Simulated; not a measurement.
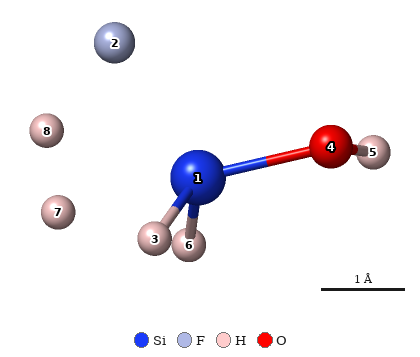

The starting structure (ball-and-stick view, seen at a tilt; atoms are numbered from 1 in the order of the input).

SiH$_{5}$OF: geometry relaxation (part 1 of 2)

The run: geometry relaxation of SiH$_{5}$OF. Method and program: RKS PBE-D4/6-31G*.

The input holds or restrains some coordinates. It belongs to a series of runs on one base structure; here: pulled along the bonds that form and break, towards end B. Figures and captions count atoms from 1; the log counts them from 0 in places.

### The program's output
```
The last accepted step is kept in [file] (removed where the run ends without a failure and the disk answers)
Engine: dft, x86_64-unknown-linux-gnu
Functional definition: PBE
  parameter kappa = 0.804
  parameter beta = 0.06672455060314922
  exchange = pbe_x(kappa = kappa, mu = beta*pi^2/3)
  correlation = pbe_c(beta = beta)
701 factors; their error is unknown
mean field evaluation 1: about -12706.6992 eV, gradient 5.6e1 eV
mean field evaluation 2: about -12677.8795 eV, gradient 1.3e2 eV
mean field evaluation 4: about -12711.9025 eV, gradient 1.2e1 eV
mean field evaluation 8: about -12712.0779 eV, gradient 1.1e-1 eV
mean field -12712.07794990 eV, -467.1602481030 hartree, gradient 3.4e-5 eV, S^2 0.000000; 0 other end points of the search recorded, 0 dependent functions left out
the calculation of the forces begins
reference -12712.07798084 eV, -467.1602492399 hartree; 18, 18 occupied and 41, 41 virtual orbitals, 701 factors
relax step   1: F+E_penalty+E_count = -12712.18588103 eV  Δ(F+E_penalty+E_count) = +0.000e0 eV  max|allowed force component| = 2.791e0 eV/Å  E_restraint = 25.90027703 eV  max|allowed force component, restraints' pulls added| = 2.554e1 eV/Å  Δτ_max = 0.0000 Å  (24 SCF iters, accepted)
  distance Si 0 - H 6 = 1.7600 Å
  distance H 7 - F 1 = 1.3483 Å
  distance Si 0 - F 1 = 1.9400 Å
  distance H 7 - H 6 = 1.0051 Å
these checks for a lower state are left out or cut short: starts, cluster_reference, orbital_swaps, neighbouring_geometries, increment
701 factors; their error is unknown
mean field evaluation 16: about -12710.1584 eV, gradient 1.2e1 eV
mean field -12710.94534792 eV, -467.1186257477 hartree, gradient 1.8e-5 eV, S^2 0.000000; 0 other end points of the search recorded, 0 dependent functions left out
[... from here on the field's lines of each further geometry are left out, up to the last ...]
relax step   2: F+E_penalty+E_count = -12711.04683994 eV  Δ(F+E_penalty+E_count) = +1.139e0 eV  max|allowed force component| = 2.786e0 eV/Å  E_restraint = 11.67496669 eV  max|allowed force component, restraints' pulls added| = 1.625e1 eV/Å  Δτ_max = 0.1949 Å  (31 SCF iters, accepted)
relax step   3: F+E_penalty+E_count = -12710.78393891 eV  Δ(F+E_penalty+E_count) = +2.629e-1 eV  max|allowed force component| = 2.439e0 eV/Å  E_restraint = 3.03100084 eV  max|allowed force component, restraints' pulls added| = 8.180e0 eV/Å  Δτ_max = 0.1948 Å  (32 SCF iters, accepted)
relax step   4: F+E_penalty+E_count = -12711.32149936 eV  Δ(F+E_penalty+E_count) = -5.376e-1 eV  max|allowed force component| = 2.143e0 eV/Å  E_restraint = 0.15472840 eV  max|allowed force component, restraints' pulls added| = 2.923e0 eV/Å  Δτ_max = 0.1941 Å  (31 SCF iters, accepted)
relax step   5: F+E_penalty+E_count = -12712.10571738 eV  Δ(F+E_penalty+E_count) = -7.842e-1 eV  max|allowed force component| = 1.682e0 eV/Å  E_restraint = 0.03521079 eV  max|allowed force component, restraints' pulls added| = 7.643e-1 eV/Å  Δτ_max = 0.1945 Å  (27 SCF iters, accepted)
relax step   6: F+E_penalty+E_count = -12712.58566088 eV  Δ(F+E_penalty+E_count) = -4.799e-1 eV  max|allowed force component| = 1.013e0 eV/Å  E_restraint = 0.03063993 eV  max|allowed force component, restraints' pulls added| = 9.881e-1 eV/Å  Δτ_max = 0.1951 Å  (26 SCF iters, accepted)
relax step   7: F+E_penalty+E_count = -12712.88966691 eV  Δ(F+E_penalty+E_count) = -3.040e-1 eV  max|allowed force component| = 9.326e-1 eV/Å  E_restraint = 0.02775643 eV  max|allowed force component, restraints' pulls added| = 8.330e-1 eV/Å  Δτ_max = 0.1971 Å  (25 SCF iters, accepted)
relax step   8: F+E_penalty+E_count = -12713.01983665 eV  Δ(F+E_penalty+E_count) = -1.302e-1 eV  max|allowed force component| = 9.659e-1 eV/Å  E_restraint = 0.01735556 eV  max|allowed force component, restraints' pulls added| = 2.365e-1 eV/Å  Δτ_max = 0.1994 Å  (25 SCF iters, accepted)
relax step   9: F+E_penalty+E_count = -12713.06693184 eV  Δ(F+E_penalty+E_count) = -4.710e-2 eV  max|allowed force component| = 9.890e-1 eV/Å  E_restraint = 0.01548420 eV  max|allowed force component, restraints' pulls added| = 1.727e-1 eV/Å  Δτ_max = 0.1994 Å  (25 SCF iters, accepted)
relax step  10: F+E_penalty+E_count = -12713.10982861 eV  Δ(F+E_penalty+E_count) = -4.290e-2 eV  max|allowed force component| = 1.025e0 eV/Å  E_restraint = 0.01854169 eV  max|allowed force component, restraints' pulls added| = 5.499e-1 eV/Å  Δτ_max = 0.1950 Å  (26 SCF iters, accepted)
relax step  11: F+E_penalty+E_count = -12713.14048955 eV  Δ(F+E_penalty+E_count) = -3.066e-2 eV  max|allowed force component| = 1.159e0 eV/Å  E_restraint = 0.02215905 eV  max|allowed force component, restraints' pulls added| = 1.159e0 eV/Å  Δτ_max = 0.1932 Å  (25 SCF iters, accepted)
relax step  12: F+E_penalty+E_count = -12713.16867488 eV  Δ(F+E_penalty+E_count) = -2.819e-2 eV  max|allowed force component| = 1.472e0 eV/Å  E_restraint = 0.03413181 eV  max|allowed force component, restraints' pulls added| = 1.472e0 eV/Å  Δτ_max = 0.1948 Å  (25 SCF iters, accepted)
relax step  13: F+E_penalty+E_count = -12713.29489027 eV  Δ(F+E_penalty+E_count) = -1.262e-1 eV  max|allowed force component| = 8.654e-1 eV/Å  E_restraint = 0.02909682 eV  max|allowed force component, restraints' pulls added| = 8.654e-1 eV/Å  Δτ_max = 0.1995 Å  (24 SCF iters, accepted)
relax step  14: F+E_penalty+E_count = -12713.39353151 eV  Δ(F+E_penalty+E_count) = -9.864e-2 eV  max|allowed force component| = 1.103e0 eV/Å  E_restraint = 0.06554368 eV  max|allowed force component, restraints' pulls added| = 1.659e0 eV/Å  Δτ_max = 0.1986 Å  (32 SCF iters, accepted)
relax step  15: F+E_penalty+E_count = -12713.45595402 eV  Δ(F+E_penalty+E_count) = -6.242e-2 eV  max|allowed force component| = 7.899e-1 eV/Å  E_restraint = 0.01481472 eV  max|allowed force component, restraints' pulls added| = 1.973e-1 eV/Å  Δτ_max = 0.2000 Å  (27 SCF iters, accepted)
the calculation of the forces begins
reference -12713.35916732 eV, -467.2073319746 hartree; 18, 18 occupied and 41, 41 virtual orbitals, 701 factors
relax step  16: F+E_penalty+E_count = -12713.45836326 eV  Δ(F+E_penalty+E_count) = -2.409e-3 eV  max|allowed force component| = 7.166e-1 eV/Å  E_restraint = 0.01505242 eV  max|allowed force component, restraints' pulls added| = 3.984e-2 eV/Å  Δτ_max = 0.0278 Å  (25 SCF iters, accepted)
  distance Si 0 - H 6 = 1.4829 Å
  distance H 7 - F 1 = 0.9400 Å
  distance Si 0 - F 1 = 2.7987 Å
  distance H 7 - H 6 = 1.8613 Å
701 factors; their error is unknown
mean field evaluation 128: about -12680.6972 eV, gradient 1.3e2 eV
```

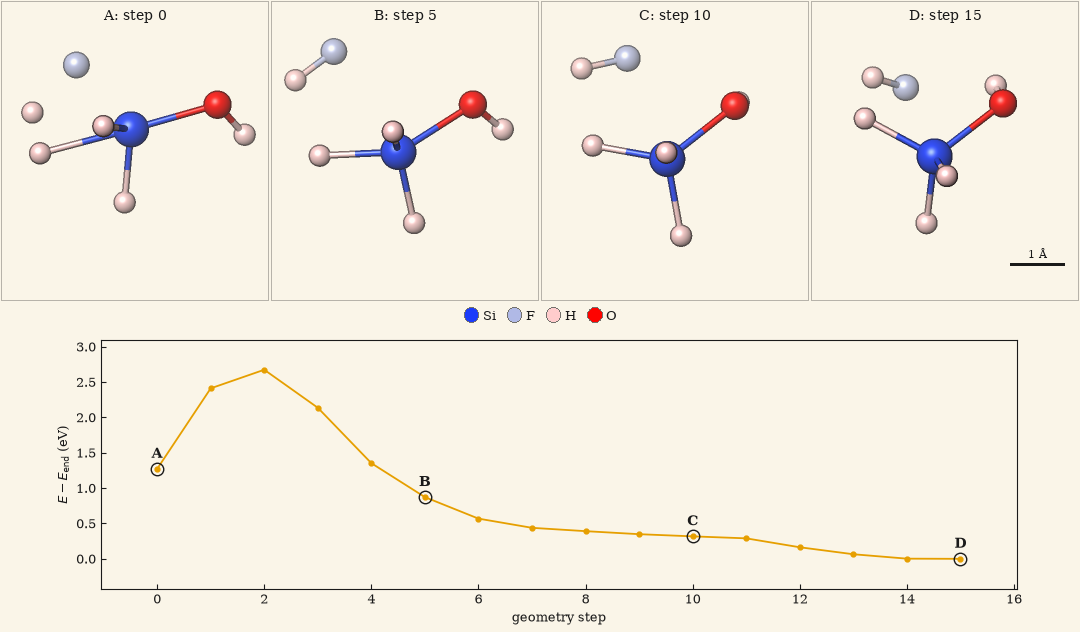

Frames of the restrained relaxation (ball-and-stick view, seen at a tilt) above the curves, on which the letters mark them (the first geometry is step 0 here and step 1 in the log).

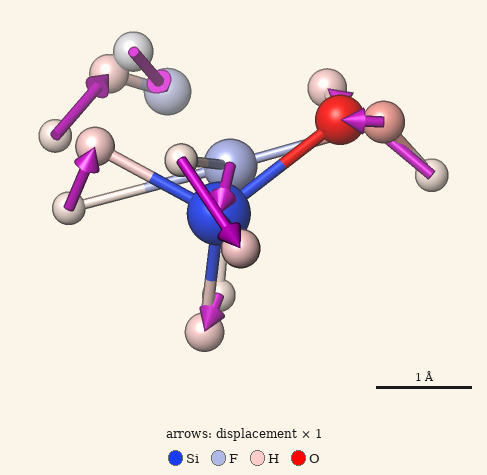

Start (faint) and end (solid) with the displacements as pink arrows, at true length (ball-and-stick view, seen at a tilt). The two geometries are laid on each other by the best rigid fit. After 15 geometry steps the energy has fallen by 1.272 eV. The largest force component goes from 2.8 to 0.72 eV/Å. The largest move after the best rigid fit is that of H5, 1.44 Å. By element the largest moves are H 1.44 Å, F 0.97 Å, Si 0.72 Å, O 0.46 Å. Among the contacts that change: F2–H8 1.348 → 0.940 Å, Si1–H7 1.760 → 1.483 Å, Si1–H3 1.460 → 1.496 Å, O4–H5 1.010 → 0.980 Å. New bonds form: F2–H8 (1.35 → 0.94 Å). Among the angles that change: O4–Si1–H7 176.6° → 112.3°, H3–Si1–H7 67.2° → 106.6°, H6–Si1–H7 72.8° → 106.8°. (Atoms are counted from 1 in the order of the input.)

```
mean field -12713.35913719 eV, -467.2073308674 hartree, gradient 2.1e-5 eV, S^2 0.000000; 1 other end points of the search recorded, 0 dependent functions left out
the calculation of the forces begins
reference -12713.35916732 eV, -467.2073319746 hartree; 18, 18 occupied and 41, 41 virtual orbitals, 701 factors
Total energy: -12713.45839339 eV, -467.2109784656 hartree
Atom 0 at     0.305813    -0.301985    -0.561102 Å, force    -0.296383     0.256974    -0.716590 eV/Å
Atom 1 at    -0.917567    -0.343397     1.955763 Å, force    -0.700025     0.092149     0.224411 eV/Å
Atom 2 at     1.195862    -0.076850    -1.742119 Å, force    -0.007894    -0.000923     0.004076 eV/Å
Atom 3 at    -0.409117     1.175109    -0.236492 Å, force     0.020832    -0.006554    -0.032632 eV/Å
Atom 4 at    -0.950013     1.105570     0.577512 Å, force     0.006577    -0.016605     0.008344 eV/Å
Atom 5 at    -0.647971    -1.422472    -0.854622 Å, force    -0.003551    -0.013780    -0.008242 eV/Å
Atom 6 at     1.178282    -0.761657     0.546412 Å, force     0.422935    -0.217984     0.468397 eV/Å
Atom 7 at     0.008011    -0.506620     1.971148 Å, force     0.557509    -0.093277     0.052236 eV/Å
Dipole moment:     0.155439    -0.215666     0.304654 e Å
```

### Trajectory as extended XYZ (Å, eV, eV/Å), 16 frames, from step=1 to step=16
```
8
Properties=species:S:1:pos:R:3:forces:R:3 step=1 energy=-12712.18588
Si    0.0000    0.0000    0.0000    0.2531   0.0574   1.6193
F     0.0000    0.0000    1.9400   -0.8510   1.3711  -1.8473
H     1.3768    0.0000   -0.4862    0.4024   1.0434  -0.4326
O    -0.7913    1.3709   -0.5594   -1.2072  -0.4555   0.1257
H    -1.7491    1.1401   -0.7818    1.2099   0.4081   0.4118
H    -0.6877   -1.1914   -0.4862   -0.9029  -0.2302  -0.3020
H     0.9186   -1.3949    0.5550    0.2483  -0.7016   2.7911
H     0.6960   -1.0570    1.4751    0.8474  -1.4927  -2.3659
8
Properties=species:S:1:pos:R:3:forces:R:3 step=2 energy=-12711.04684
Si    0.0331   -0.0477   -0.1049    0.1223  -0.0791   1.1820
F     0.0247   -0.0365    2.0658    0.3412  -0.4228  -1.8072
H     1.3965    0.0129   -0.5009    1.1182   1.4661  -1.0316
O    -0.7928    1.3593   -0.5569   -0.4889  -0.5149   0.4156
H    -1.7414    1.1424   -0.7779    0.7227   0.2097   0.3610
H    -0.7044   -1.2055   -0.4982   -1.4569  -0.5513  -0.8292
H     0.9165   -1.3961    0.3976   -0.0573  -0.4018   2.7858
H     0.6310   -0.9612    1.6319   -0.3012   0.2941  -1.0766
8
Properties=species:S:1:pos:R:3:forces:R:3 step=3 energy=-12710.78394
Si    0.0721   -0.1081   -0.2501   -0.3216   0.3233   0.5315
F     0.0626   -0.0934    2.2018    0.2396  -0.3034  -0.8766
H     1.4275    0.0425   -0.5286    1.8088   1.7883  -1.5899
O    -0.7919    1.3464   -0.5461    0.2417  -0.8231   0.6081
H    -1.7340    1.1441   -0.7719    0.3819   0.0293   0.3424
H    -0.7370   -1.2220   -0.5218   -1.9587  -0.9191  -1.3714
H     0.8993   -1.3805    0.2878   -0.1655  -0.3378   2.4388
H     0.5647   -0.8613    1.7854   -0.2262   0.2425  -0.0829
8
Properties=species:S:1:pos:R:3:forces:R:3 step=4 energy=-12711.32150
Si    0.1146   -0.1801   -0.3851   -0.1809   0.3747   0.0466
F     0.0751   -0.1106    2.3398   -1.3782   2.1245   0.8758
H     1.5198    0.1424   -0.6463    0.2429   1.1002  -1.3377
O    -0.7717    1.3079   -0.5057    0.6293  -1.1177   0.4407
H    -1.7122    1.1337   -0.7463    0.2923  -0.0939   0.3506
H    -0.8408   -1.2687   -0.6301   -0.9163   0.0249  -1.3408
H     0.8493   -1.3516    0.2622   -0.0608  -0.2696   2.1149
H     0.5292   -0.8055    1.9680    1.3717  -2.1430  -1.1502
8
Properties=species:S:1:pos:R:3:forces:R:3 step=5 energy=-12712.10572
Si    0.1487   -0.2339   -0.3899   -0.4266   0.3613  -0.8041
F     0.0417   -0.0577    2.3913   -0.1748   0.2684  -0.0283
H     1.5146    0.2302   -0.8198   -0.3114   0.1936  -0.7183
O    -0.7201    1.2428   -0.4500    0.2470  -0.6663   0.3927
H    -1.6654    1.0966   -0.6874    0.3202  -0.1031   0.3835
H    -0.9049   -1.2568   -0.8132    0.1779   0.4120  -0.7643
H     0.8210   -1.3465    0.3467    0.0056  -0.1932   1.6822
H     0.5277   -0.8070    2.0787    0.1623  -0.2726  -0.1435
```

Cost: the PBE-D4/6-31G* relaxation behind this (8 atoms in its input) took 12 s of wall time on one thread of AMD EPYC 9R45 (Zen 5), with a peak memory of 0.14 GiB. The command was `dft run input.yaml --threads 1 --pin off --max-ram 2048MiB --backend cpu --events-out ev --progress --plain --runs-dir out`. The host was shared, so the time is rough. The program was a development build.
